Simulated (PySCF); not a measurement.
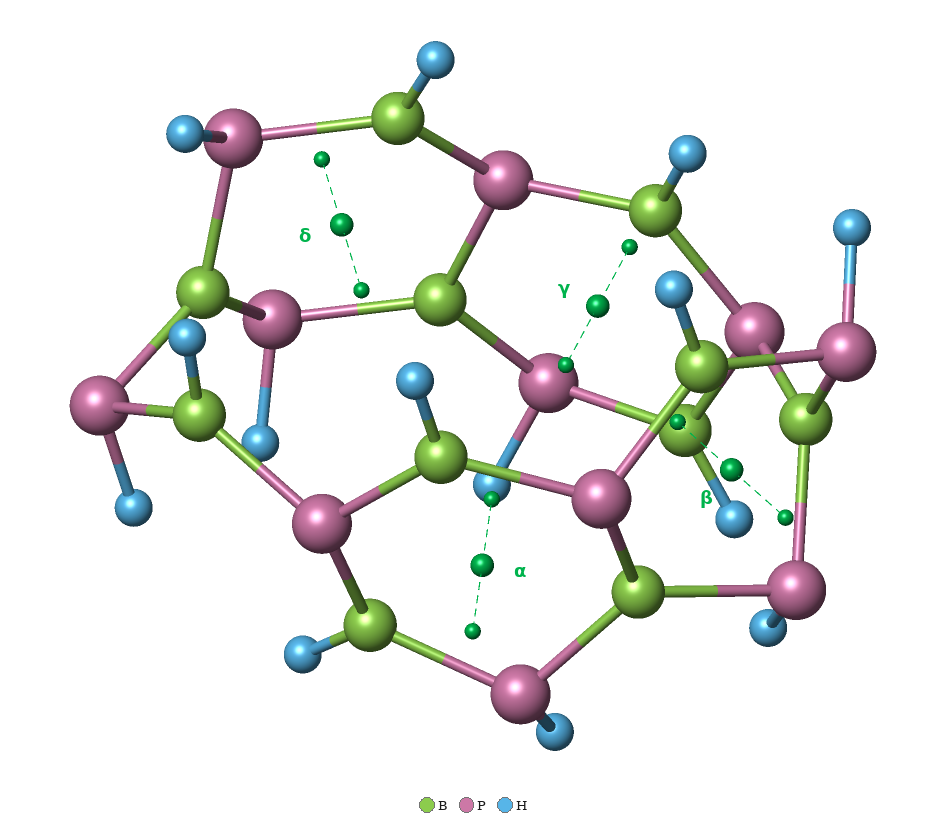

The small points mark where nucleus-independent chemical shifts (NICS) were computed: at the centre of each lettered ring and 1 Å above and below it. The geometry was computed by an optimisation with GFN2-xTB. No frequency run is at hand to confirm it as a minimum. Level of theory: GIAO KT3/pcSseg-1 NMR shielding, non-relativistic, gas phase (PySCF 2.14.0).

Give NICS(0), NICS(1) and the out-of-plane component NICS(1)zz for each ring (means of the two sides).

```csv
ring,members,NICS(0),NICS(1),NICS(1)zz
α,B3P3,−2.7,−3.8,−2.7
β,B3P3,−2.0,−3.4,1.8
γ,B3P3,−2.9,−3.9,−3.1
δ,B3P3,−1.6,−3.1,0.5
```

Values in ppm.

Question. What do the values say about the ring currents?

Answer. Ring α: weak, as in a non-aromatic ring. Ring β: weak, as in a non-aromatic ring. Ring γ: weak, as in a non-aromatic ring. Ring δ: weak, as in a non-aromatic ring. NICS is one index among several.

The geometry is semi-empirical. Around B, P such bond lengths and angles can be off by a tenth of an ångström or more and by several degrees, and values that hang on the shape move with them.

Time and hardware: the KT3/pcSseg-1 NMR shielding run behind this (36 atoms in its input) took 30 s (wall time) on 2 threads of Arm Neoverse V2, with a peak memory of 1.1 GiB. The host was shared with other jobs.
